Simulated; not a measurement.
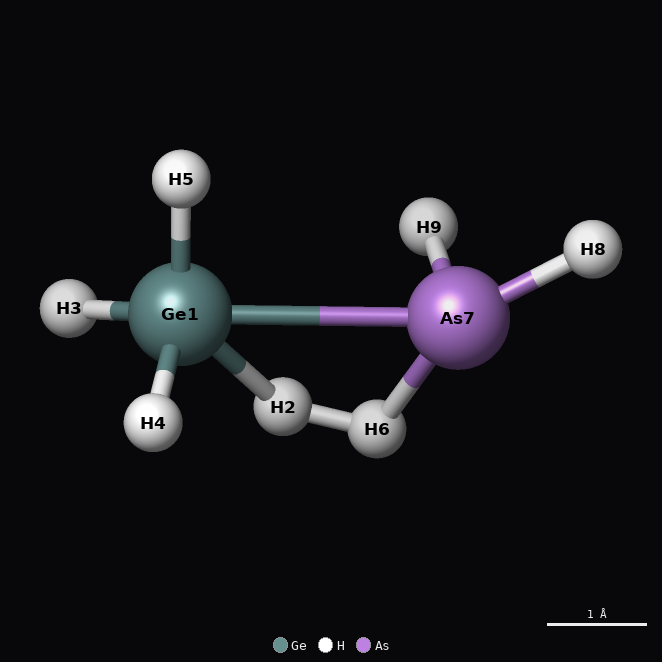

The view is orthographic, and the bar gives the scale. The computed structure is the end point of a PBE0-D4/def2-TZVP saddle-point search.

Give an XYZ file in the frame of the picture: x to the right, y up, z towards the viewer, origin at the mean of the atomic positions.

```xyz
9
AsGeH7
Ge  -1.25   0.03   0.36
H   -0.20  -0.91  -0.86
H   -2.38   0.09  -0.69
H   -1.52  -1.08   1.39
H   -1.24   1.41   1.05
H    0.76  -1.14  -0.92
As   1.59  -0.01   0.19
H    2.96   0.69   0.45
H    1.28   0.92  -0.98
```

The run behind this (9 atoms in its input) took 12 s of wall time on 4 threads of Arm Neoverse V2. The host was shared, so the time is rough. The program was a development build.
